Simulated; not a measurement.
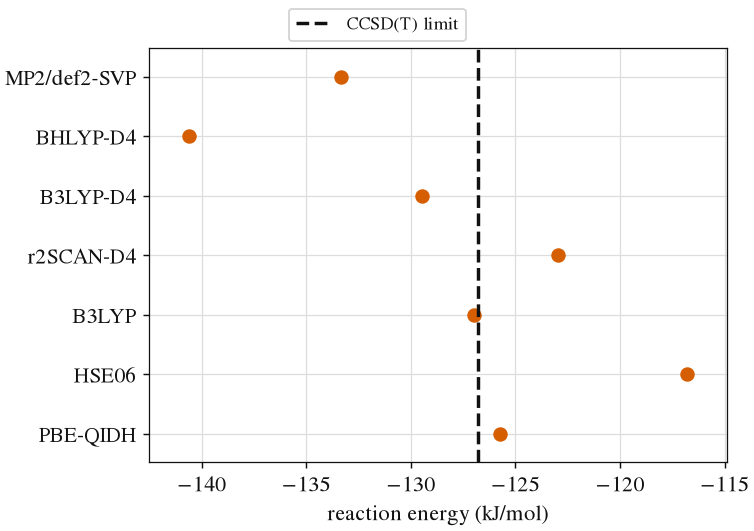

Electronic reaction energy of C₂H₈FNSi (FCNC[SiH3]) + SnHOCl ([OH][Sn][Cl]) [singlet] → SnSiH₃OCl ([SiH3][O][Sn][Cl]) [singlet] + C₂H₆FN (CNCF) (SMILES in brackets) at several levels (functionals in def2-TZVPP unless a basis is named), isolated molecules at PBE0-D4 triple-zeta geometries, minima by their frequencies, no zero-point or thermal terms. The line is frozen-core CCSD(T) at the basis limit (MP2 extrapolated from triple and quadruple zeta, plus CCSD(T) less MP2 in a smaller set). PBE-QIDH holds a correlation term that converges slowly with the basis, so part of the distance to the limit is basis error. No dispersion term is added to B3LYP, HSE06 and PBE-QIDH. The distance of MP2/def2-SVP to the limit includes basis error. Core potentials past Kr.

What do zero-point energy and temperature add?

Zero-point change 3.6 kJ/mol; at 298.15 K and 1 bar the CCSD(T) limit plus thermal terms gives an enthalpy of reaction of −122.6 and a free energy of −125.0 kJ/mol (harmonic PBE0-D4 modes, ideal gas).

Give the values.

| level | kJ/mol | less CCSD(T) limit |
| --- | --- | --- |
| MP2/def2-SVP | −133.4 | −6.6 |
| BHLYP-D4 | −140.6 | −13.9 |
| B3LYP-D4 | −129.5 | −2.7 |
| r2SCAN-D4 | −123.0 | 3.8 |
| B3LYP | −127.0 | −0.2 |
| HSE06 | −116.8 | 10.0 |
| PBE-QIDH | −125.7 | 1.1 |
| CCSD(T) limit | −126.8 | 0.0 |

Caveats: outer-core shells are correlated without core-valence functions, which makes the correlated values less sure; spin-orbit coupling is left out, and with Sn it can shift these values; one conformer of each flexible molecule.
